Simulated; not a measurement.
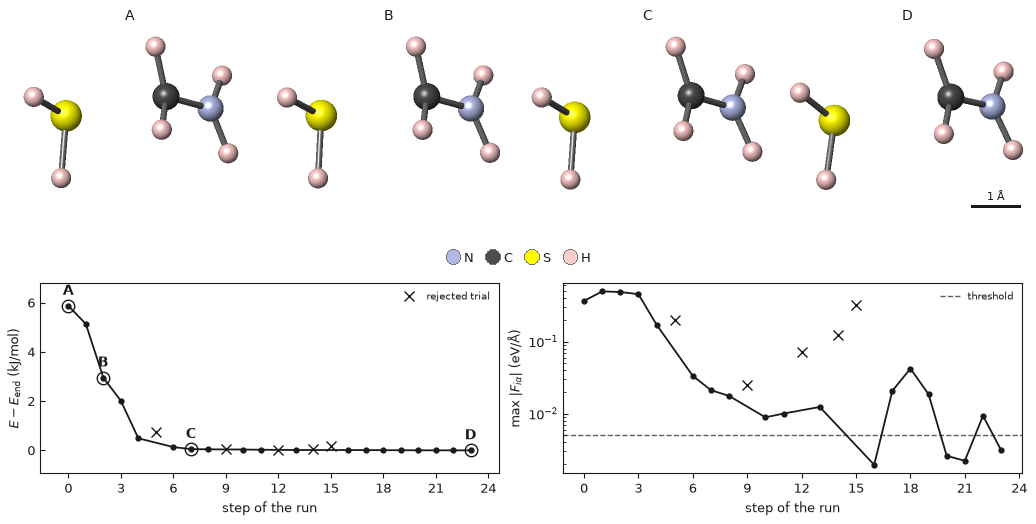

Frames of a relaxation of CH₆NS (charge +1), marked on the history of the run. Style: ball-and-stick. Shown at a tilt.

Method: RKS PBE0-D4/def2-TZVP.

The input:
```yaml
crystal:
  periodic: [false, false, false]
  atoms:
    - {symbol: N, position_ang: [-0.674600, 0.698970, -1.083000]}
    - {symbol: C, position_ang: [0.360980, 0.458000, -0.315580]}
    - {symbol: S, position_ang: [-0.201890, -0.826790, 1.469600]}
    - {symbol: H, position_ang: [-0.965580, 0.046280, -1.798460]}
    - {symbol: H, position_ang: [-1.327860, 1.438700, -0.861820]}
    - {symbol: H, position_ang: [0.711540, 1.270650, 0.307950]}
    - {symbol: H, position_ang: [1.112550, -0.223570, -0.691760]}
    - {symbol: H, position_ang: [-0.018710, -2.035620, 0.923910]}
    - {symbol: H, position_ang: [1.003580, -0.826620, 2.049160]}
basis:
  gaussian: {orbitals: def2-TZVP}
total_charge: 1
hamiltonian: {xc: pbe0, dispersion: d4}
relax: {f_tol: 0.005, max_steps: 200}
```

Run as
```bash
dft run in.yaml --threads 2 --pin off --events-out ev --progress --plain --max-ram 4352MiB
```

### What happens along the run?

After 18 accepted moves (23 points after the start) the energy has fallen by 5.87 kJ/mol. The largest force component goes from 0.37 to 0.0031 eV/Å. The line search rejected the trial steps at points 5, 9, 12, 14, 15 of the run. The forces were under the threshold at step 16, but the run went on from there. H8 moves most after the best rigid fit: 0.31 Å. Largest moves by element: H 0.31 Å, S 0.21 Å, C 0.16 Å, N 0.11 Å. Some distances before and after: C2–S3 2.270 → 2.612 Å, N1–C2 1.311 → 1.291 Å, S3–H8 1.339 → 1.346 Å. Among the angles between lasting bonds that change: H6–C2–H7 116.6° → 119.5°. The run took 83 s on 2 threads of Arm Neoverse N1, on a shared host. From step 0 to 2: H9 moves most (0.12 Å), energy −2.92 kJ/mol. From step 2 to 7: H8 moves most (0.15 Å), energy −2.91 kJ/mol. From step 7 to 23: H atoms move most (0.15 Å), energy −0.05 kJ/mol.
